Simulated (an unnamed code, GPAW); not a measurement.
# STM contrast on Cl/Pd(100), part 2 of 3

Aim: Tersoff-Hamann images of Cl/Pd(100) at several biases.

GPAW 26.7.0 and the unnamed code; unnamed-code plane waves; slab in vacuum with a dipole correction, relaxation; PAW set soft_1 (the session's first sound run).

So far: The starting structure; Relaxation.

### 2. Relaxation (continued)

The electrostatic potential energy of an electron (with the applied field's), less the Fermi level, planar mean oscillates, so the rows of the table below give means over windows of 1 Å about each position, cut where the curve ends. Its maxima inside the range that stand out by 2 % of the span (Å: eV): 9.9: -1.45, 11.9: -0.984, 14.0: -0.660, 16.0: -1.23. Its minima: 9.1: -15.7, 10.9: -15.8, 13.0: -15.8, 15.0: -16.1, 16.5: -2.45.

Table of electrostatic potential energy of an electron (with the applied field's), less the Fermi level, planar mean by z; means over each step:

| z (Å) | electrostatic potential energy of an electron (with the applied field's), less the Fermi level, planar mean (eV) |
| --- | --- |
| 0 | 5.25 |
| 1 | 5.11 |
| 2 | 5.10 |
| 3 | 5.10 |
| 4 | 5.10 |
| 5 | 5.10 |
| 6 | 5.08 |
| 7 | 4.81 |
| 8 | 0.268 |
| 9 | -13.0 |
| 10 | -4.57 |
| 11 | -13.1 |
| 12 | -4.08 |
| 13 | -13.1 |
| 14 | -3.87 |
| 15 | -13.2 |
| 16 | -2.88 |
| 17 | -0.170 |
| 18 | 5.10 |
| 19 | 5.57 |
| 20 | 5.59 |
| 21 | 5.59 |
| 22 | 5.59 |
| 23 | 5.59 |
| 24 | 5.59 |
| 25 | 5.53 |

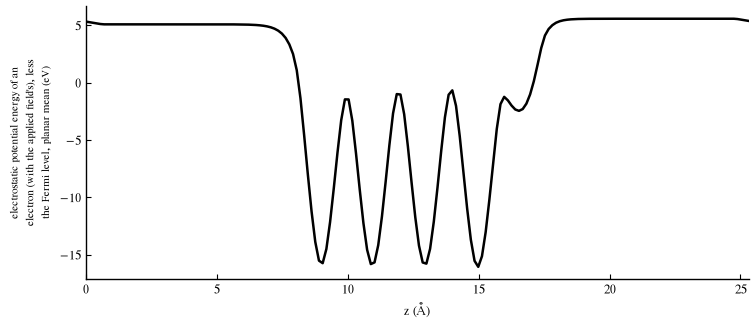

Electrostatic potential energy of an electron (with the applied field's), less the Fermi level, planar mean against z.

The valence density, planar mean oscillates, so the rows of the table below give means over windows of 1.98 Å about each position, cut where the curve ends. Its maxima inside the range that stand out by 2 % of the span (Å: e/Å³): 9.1: 2.27, 10.9: 2.29, 13.0: 2.27, 15.0: 2.30. Its minima: 10.0: 0.374, 11.9: 0.341, 14.0: 0.331.

The valence density, planar mean by z; means over each step:

| z (Å) | valence density, planar mean (e/Å³) |
| --- | --- |
| 4.95 | 9.8e-5 |
| 6.93 | 0.0206 |
| 8.91 | 1.17 |
| 10.89 | 1.20 |
| 12.87 | 1.20 |
| 14.85 | 1.20 |
| 16.83 | 0.251 |
| 18.81 | 0.00538 |
| 20.79 | 8.4e-6 |

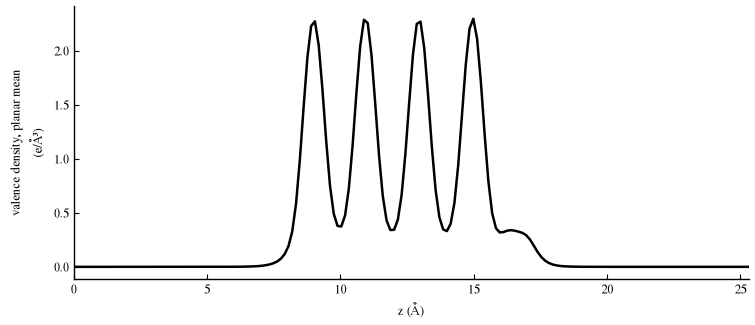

Valence density, planar mean, plotted against z.

The relaxation lowered the energy of the cell by 0.126 eV.

### 3. Plane waves, PBE

With the geometry fixed, the planar mean of the potential gives the vacuum level on each side.

This step: GPAW, PAW setups; slab in vacuum (GPAW 26.7.0).

Input file run.py:

```python
import json
import numpy as np
from ase import Atoms
from ase.dft.stm import STM
from gpaw import GPAW, PW

slab = Atoms(
    ['Pd', 'Pd', 'Pd', 'Pd', 'Pd', 'Pd', 'Pd', 'Pd', 'Pd', 'Pd', 'Pd', 'Pd', 'Pd', 'Pd', 'Pd', 'Pd', 'Cl', 'Cl'],
    positions=[
        [1.37532, 1.37532, 9.00000],
        [0.00000, 0.00000, 10.94500],
        [1.37532, 1.37532, 12.98436],
        [-0.00000, 0.00000, 14.96409],
        [1.37532, 4.12597, 9.00000],
        [0.00000, 2.75065, 10.94500],
        [1.37532, 4.12597, 12.91433],
        [0.00000, 2.75065, 14.96409],
        [4.12597, 1.37532, 9.00000],
        [2.75065, 0.00000, 10.94500],
        [4.12597, 1.37532, 12.91433],
        [2.75065, -0.00000, 14.96409],
        [4.12597, 4.12597, 9.00000],
        [2.75065, 2.75065, 10.94500],
        [4.12597, 4.12597, 12.98436],
        [2.75065, 2.75065, 14.96409],
        [1.37532, 1.37532, 16.64686],
        [4.12597, 4.12597, 16.64686]],
    cell=[[5.50129, 0.0, 0.0], [0.0, 5.50129, 0.0], [0.0, 0.0, 25.45377]],
    pbc=[True, True, False])

slab.calc = GPAW(mode=PW(400), xc='PBE', kpts={'size': (6, 6, 1), 'gamma': True},
                 occupations={'name': 'fermi-dirac', 'width': 0.1}, nbands='160%',
                 convergence={'density': 1e-05}, maxiter=200,
                 poissonsolver={'dipolelayer': 'xy'},
                 symmetry={'tolerance': 1e-3}, txt='slab.txt')
result = {}
energy = slab.get_potential_energy()
fermi = slab.calc.get_fermi_level()
v = slab.calc.get_electrostatic_potential().mean((0, 1)) - fermi
n = slab.calc.get_pseudo_density().mean((0, 1))
L = slab.cell[2, 2]
z = np.arange(len(v)) * L / len(v)
low, high = slab.positions[:, 2].min(), slab.positions[:, 2].max()
below, above = np.interp([low - 6.8, high + 6.8], z, v)
slopes = [np.interp(x, z, np.gradient(v, z)) for x in (low - 6.8, high + 6.8)]
eps = np.array([[slab.calc.get_eigenvalues(k, s) for k in range(len(slab.calc.get_ibz_k_points()))]
                for s in range(slab.calc.get_number_of_spins())]) - fermi
top, bottom = eps[eps < 0].max(), eps[eps > 0].min()
dipole = slab.get_dipole_moment()[2]
print(f'energy {energy:.4f} eV, Fermi level {fermi:.4f} eV, dipole {dipole:.5f} e A')
print(f'potential 6.8 A off the faces, from the Fermi level: lower {below:.4f} eV, upper {above:.4f} eV')
print(f'slope of the potential there: lower {slopes[0]:.5f}, upper {slopes[1]:.5f} eV/A')
print(f'nearest levels on the mesh: {top:.4f} and {bottom:.4f} eV')
print('magnetic moment', round(slab.get_magnetic_moment(), 3))
result.update(energy=energy, fermi=fermi, dipole=dipole, below=below, above=above, slopes=slopes, edges=[top, bottom],
              z=z.tolist(), v=v.tolist(), n=n.tolist(), positions=slab.positions.tolist(),
              forces=slab.get_forces(apply_constraint=False).tolist(), moments=slab.get_magnetic_moments().tolist())

# Images need the states of the whole zone, up to time reversal
slab.calc = slab.calc.fixed_density(symmetry={'point_group': False}, txt='states.txt', nbands='250%',
                                    convergence={'bands': 'CBM+1.8'})
stm = STM(slab)
result['stm'] = []
for bias in [-2.0, -1.0, 1.5]:
    height = high + 4.0
    current = stm.get_averaged_current(bias, height)
    x, y, h = stm.scan(bias, current)
    i, f = divmod(height / L * stm.ldos.shape[2], 1)
    I = abs((1 - f) * stm.ldos[:, :, int(i)] + f * stm.ldos[:, :, int(i) + 1])
    print(f'bias {bias} V: mean current at 4.0 A {current:.4e}, corrugation {np.ptp(h):.4f} A')
    result['stm'].append(dict(bias=bias, current=current, h=(h - high).tolist(), I=I.tolist()))
json.dump(result, open('result.json', 'w'))
```

Command:

```console
> OMP_NUM_THREADS=1 OPENBLAS_NUM_THREADS=1 python run.py
```

Numbers of over 12 decimals in the logs are rounded to 6 here.

What it wrote:

```text
energy -62.0801 eV, Fermi level -0.2695 eV, dipole -0.08096 e A
potential 6.8 A off the faces, from the Fermi level: lower 5.0968 eV, upper 5.5814 eV
slope of the potential there: lower 0.00038, upper 0.00009 eV/A
nearest levels on the mesh: -0.0028 and 0.0117 eV
magnetic moment 0.0
bias -2.0 V: mean current at 4.0 A 1.2429e-06, corrugation 0.3725 A
bias -1.0 V: mean current at 4.0 A 8.7194e-07, corrugation 0.3453 A
bias 1.5 V: mean current at 4.0 A 1.5958e-06, corrugation 0.4279 A
```

Numbers from this step:

| Quantity | Value |
| --- | --- |
| dipole along the normal | -0.08096 e·Å |
| levels nearest the Fermi level on the mesh | -0.002772, 0.01169 eV from the Fermi level |
| upper work function | 5.581 eV |
| lower work function | 5.097 eV |
| corrugation -2 | 0.3725 Å |
| corrugation -1 | 0.3453 Å |
| corrugation 1.5 | 0.4279 Å |

The electrostatic potential energy of an electron (without an applied field's), less the Fermi level, planar mean oscillates, so the rows of the table below give means over windows of 2.02 Å about each position, cut where the curve ends. Its maxima inside the range that stand out by 2 % of the span (Å: eV): 10.0: -1.04, 12.0: -0.737, 14.0: -0.557, 16.0: -0.986. Its minima: 9.0: -19.3, 10.9: -19.4, 12.9: -19.4, 15.0: -19.5, 16.7: -8.65.

The electrostatic potential energy of an electron (without an applied field's), less the Fermi level, planar mean by z; means over each step:

| z (Å) | electrostatic potential energy of an electron (without an applied field's), less the Fermi level, planar mean (eV) |
| --- | --- |
| 1.01 | 5.12 |
| 3.03 | 5.10 |
| 5.05 | 5.09 |
| 7.07 | 4.36 |
| 9.09 | -8.72 |
| 11.11 | -9.05 |
| 13.13 | -8.97 |
| 15.15 | -9.13 |
| 17.17 | -0.439 |
| 19.19 | 5.55 |
| 21.21 | 5.58 |
| 23.23 | 5.58 |
| 25.25 | 5.56 |

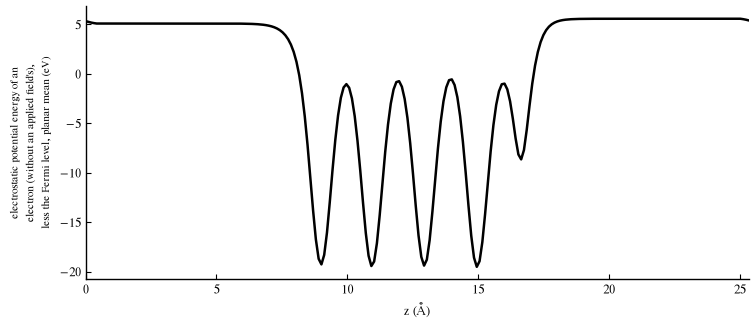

Electrostatic potential energy of an electron (without an applied field's), less the Fermi level, planar mean, plotted against z.

The pseudo valence density, planar mean oscillates, so the rows of the table below give means over windows of 2.12 Å about each position, cut where the curve ends. Its maxima inside the range that stand out by 2 % of the span (Å: e/Å³): 8.9: 2.29, 11.0: 2.32, 12.9: 2.39, 15.1: 2.29. Its minima: 10.0: 0.353, 11.9: 0.330, 14.0: 0.323.

Table of pseudo valence density, planar mean by z; means over each step:

| z (Å) | pseudo valence density, planar mean (e/Å³) |
| --- | --- |
| 3.18 | 0 |
| 5.30 | 2.8e-4 |
| 7.42 | 0.106 |
| 9.54 | 1.08 |
| 11.66 | 1.08 |
| 13.78 | 1.09 |
| 15.90 | 0.778 |
| 18.02 | 0.0683 |
| 20.14 | 7.9e-5 |

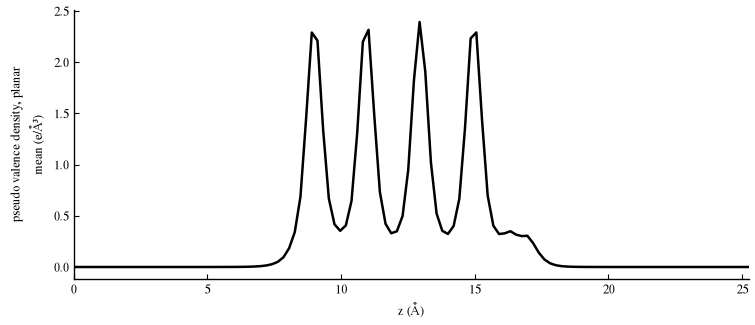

Pseudo valence density, planar mean, plotted against z.

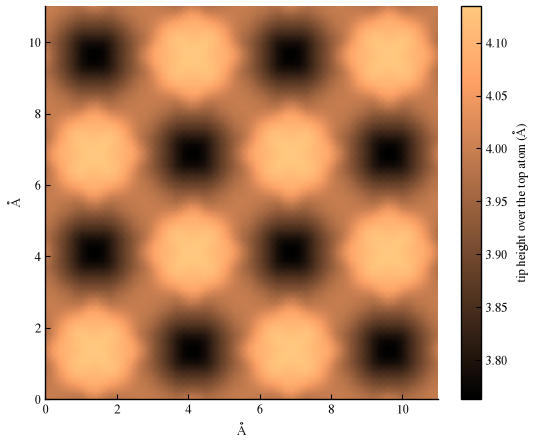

Tip height over the top atom over a1 and a2. Sample bias -2 V, constant current at the mean current 4.0 Å over the top atom. The cell is repeated, with its origin at the lower left corner.

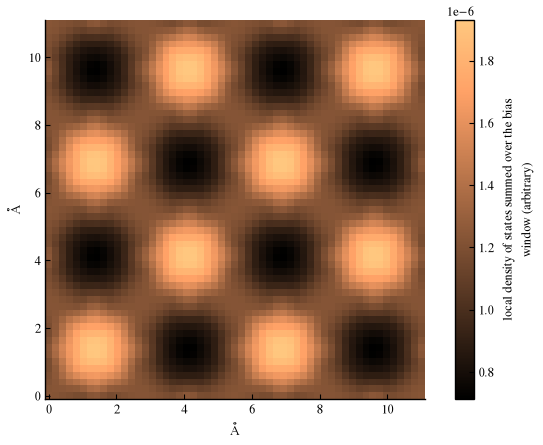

Local density of states summed over the bias window over a1 and a2. Sample bias -2 V, constant height 4.0 Å over the top atom. The cell is repeated, with its origin at the lower left corner.

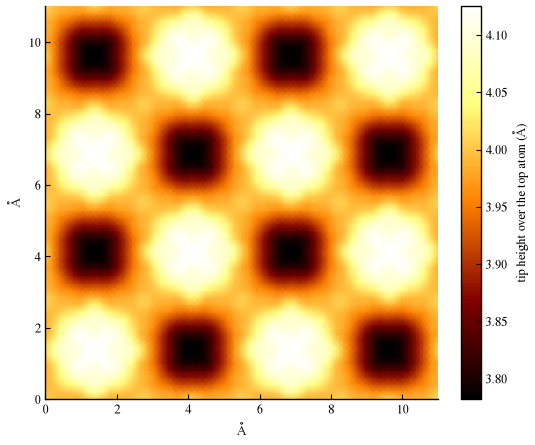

Tip height over the top atom over a1 and a2. Sample bias -1 V, constant current at the mean current 4.0 Å over the top atom. The cell is repeated, with its origin at the lower left corner.

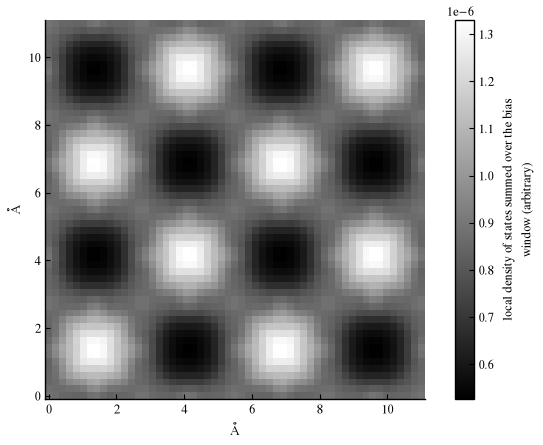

Local density of states summed over the bias window over a1 and a2. Sample bias -1 V, constant height 4.0 Å over the top atom. The cell is repeated, with its origin at the lower left corner.

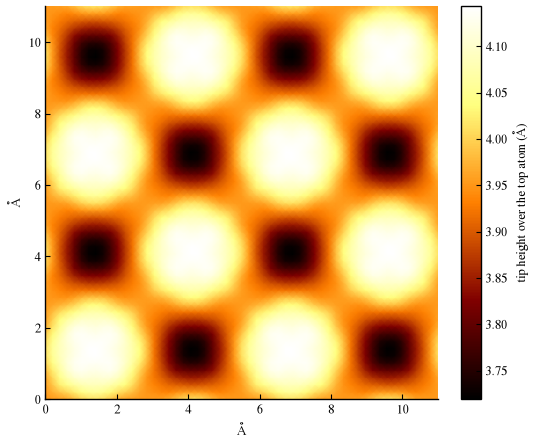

Tip height over the top atom over a1 and a2. Sample bias 1.5 V, constant current at the mean current 4.0 Å over the top atom. The cell is repeated, with its origin at the lower left corner.

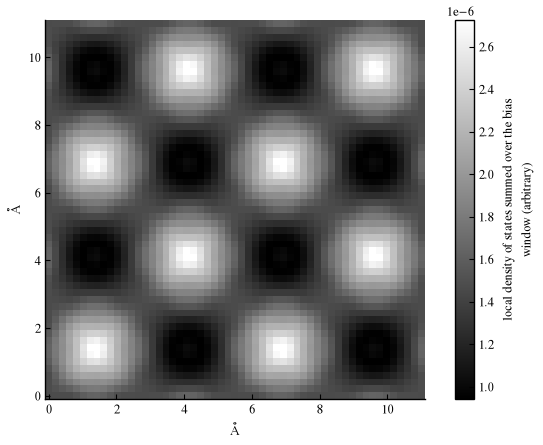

Local density of states summed over the bias window over a1 and a2. Sample bias 1.5 V, constant height 4.0 Å over the top atom. The cell is repeated, with its origin at the lower left corner.

Force by atom:

| atom | x (eV/Å) | y (eV/Å) | z (eV/Å) | size |
| --- | --- | --- | --- | --- |
| Pd1 | 0.000 | 0.000 | -0.225 | 0.225 |
| Pd2 | 0.000 | 0.000 | 0.189 | 0.189 |
| Pd3 | 0.000 | 0.000 | -0.001 | 0.001 |
| Pd4 | 0.000 | 0.000 | -0.030 | 0.030 |
| Pd5 | 0.000 | 0.000 | -0.165 | 0.165 |
| Pd6 | 0.000 | 0.000 | 0.189 | 0.189 |
| Pd7 | 0.000 | 0.000 | -0.001 | 0.001 |
| Pd8 | 0.000 | 0.000 | -0.030 | 0.030 |
| Pd9 | 0.000 | 0.000 | -0.165 | 0.165 |
| Pd10 | 0.000 | 0.000 | 0.189 | 0.189 |
| Pd11 | 0.000 | 0.000 | -0.001 | 0.001 |
| Pd12 | 0.000 | 0.000 | -0.030 | 0.030 |
| Pd13 | 0.000 | 0.000 | -0.225 | 0.225 |
| Pd14 | 0.000 | 0.000 | 0.189 | 0.189 |
| Pd15 | 0.000 | 0.000 | -0.001 | 0.001 |
| Pd16 | 0.000 | 0.000 | -0.030 | 0.030 |
| Cl17 | 0.000 | 0.000 | 0.072 | 0.072 |
| Cl18 | 0.000 | 0.000 | 0.072 | 0.072 |

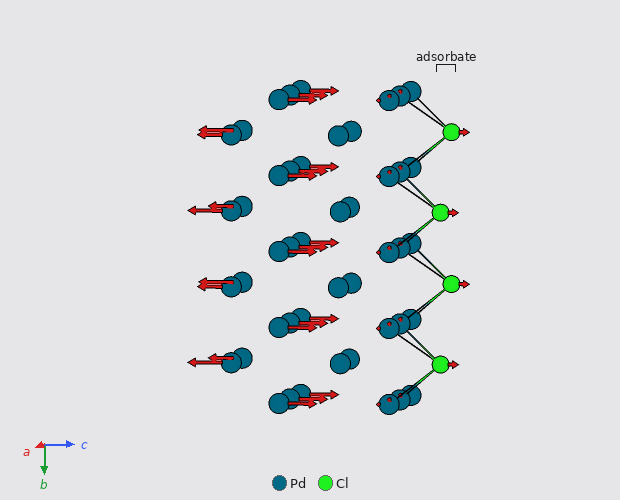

Force as arrows, the longest 0.225 eV/Å. Bonds to atoms that aren't drawn are left out. 1×2×1 cells are drawn. Some periodic images of atoms are drawn too.

The potential is flat to 3.8e-4 eV/Å where it is read, so the vacuum is wide enough. The geometry is the other program's minimum; here the largest force on a free atom is 0.072 eV/Å.

[end of part 2 of 3]

[Logs are printed without paths, hosts, clocks, repeated set-up lines and the standing remarks that a program may print on its own settings, such as how far it seeks lower states.]

[Hosts, paths, dates, database ids (printed as entryN), source tags and the programs' standing remarks are cut or masked in the printed files.]
